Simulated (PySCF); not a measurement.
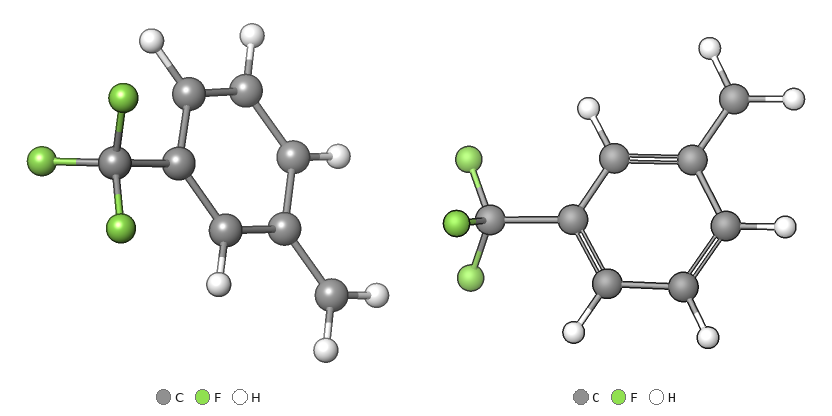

Both panels show the same species.

The species has charge +1 and is a spin singlet. Computed geometry: PBE0-D3(BJ)/def2-SVP optimisation. No frequency run is at hand to confirm it as a minimum.

Count the atoms of each element.

C8H6F3(+), 17 atoms: 8 carbon, 6 hydrogen and 3 fluorine.

Does it have rings?

Independent rings (smallest set): 1 of 6 members, 1 of them aromatic.

Name functional groups in it.

Among them: C–F bond.

The parts below concern this one geometry. Atoms keep their numbers from picture to picture.

**Ring current**

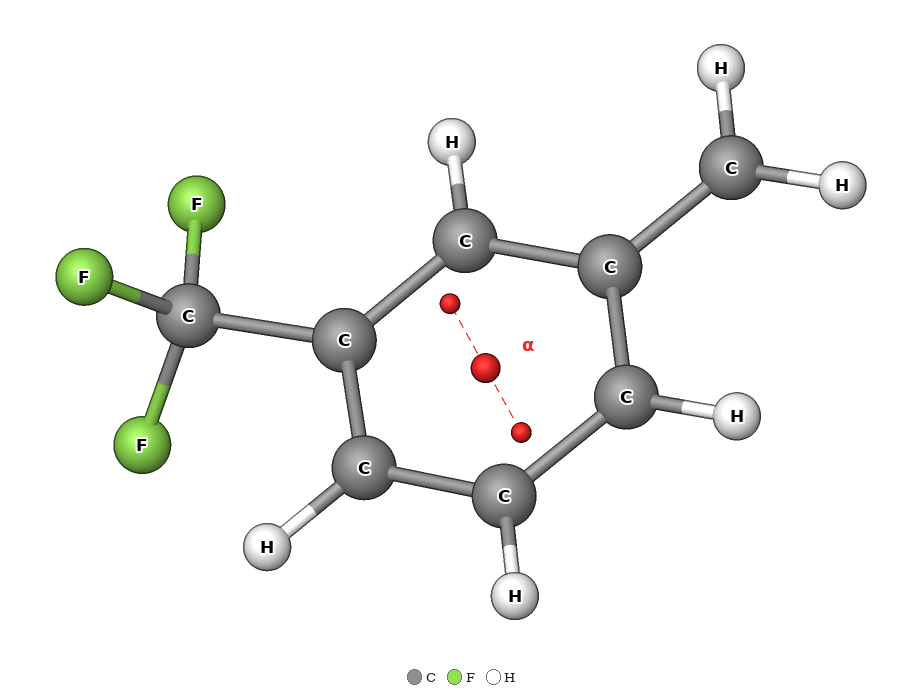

The small points mark where nucleus-independent chemical shifts (NICS) were computed: at the centre of each lettered ring and 1 Å above and below it. No frequency run is at hand to confirm it as a minimum. Properties computed with GIAO PBE0/pcSseg-1 NMR shielding, non-relativistic, IEF-PCM water (PySCF 2.14.0).

Give NICS(0), NICS(1) and the out-of-plane component NICS(1)zz for each ring (means of the two sides).

```json
{"ring": "α", "members": "C6", "NICS(0)": "−3.0", "NICS(1)": "−7.8", "NICS(1)zz": "−16.8"}
```

Values in ppm.

What do the values say about the ring currents?

Ring α: diatropic, as in an aromatic ring. NICS is one index among several.

**NMR shielding**

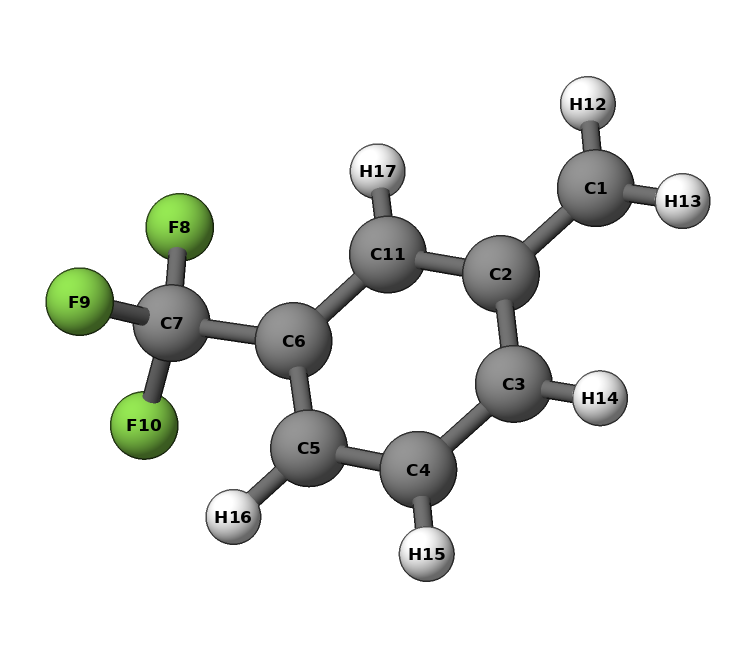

No frequency run is at hand to confirm it as a minimum. Method: GIAO PBE0/pcSseg-1 NMR shielding, non-relativistic, IEF-PCM acetonitrile (PySCF 2.14.0). Principal shieldings σ11 ≤ σ22 ≤ σ33, span Ω = σ33 − σ11, skew κ = 3(σiso − σ22)/Ω.

Give the shielding tensors of the F atoms.

```csv
atom,σ11,σ22,σ33,σiso,Ω,κ
F8,202.9,279.3,345.9,276.0,143.0,−0.07
F9,177.8,245.5,324.3,249.2,146.5,0.08
F10,188.0,249.9,334.7,257.6,146.7,0.16
```

Shieldings and span in ppm.

**Electronic properties**

No frequency run is at hand to confirm it as a minimum. Level of theory: PBE0/pcSseg-1 in acetonitrile (IEF-PCM) (PySCF 2.14.0).

Computed properties:

- HOMO energy (Kohn–Sham orbital): −9.09 eV
- LUMO energy (Kohn–Sham orbital): −4.88 eV
- HOMO–LUMO gap: 4.21 eV

**Charges**

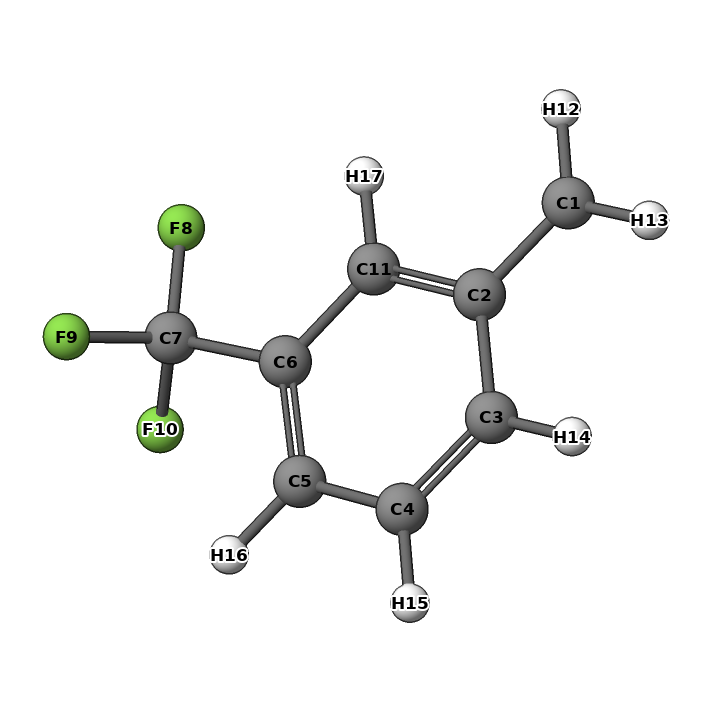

The questions are on Hirshfeld charges. No frequency run is at hand to confirm it as a minimum. Method: PBE0/pcSseg-1 in acetonitrile (IEF-PCM) (PySCF 2.14.0).

Which atom carries the highest charge (most positive or least negative)?

C7 (0.27 e).

And the lowest?

F9 (−0.09 e).

List the Hirshfeld charges.

```csv
atom,value (e)
C1,0.14
C2,0.03
C3,0.06
C4,0.00
C5,0.06
C6,−0.02
C7,0.27
F8,−0.07
F9,−0.09
F10,−0.08
C11,0.04
H12,0.12
H13,0.12
H14,0.10
H15,0.10
H16,0.10
H17,0.09
```

Wall time of the runs with 17 atoms in the input: PBE0/pcSseg-1 NMR shielding (2 runs), 38 to 45 s each; PBE0-D3(BJ)/def2-SVP geometry optimisation, 3.1 min. They ran on one thread of Intel Xeon Platinum 8488C. The times give a sense of scale, and aren't a controlled comparison. The hosts were shared, so the times are rough.
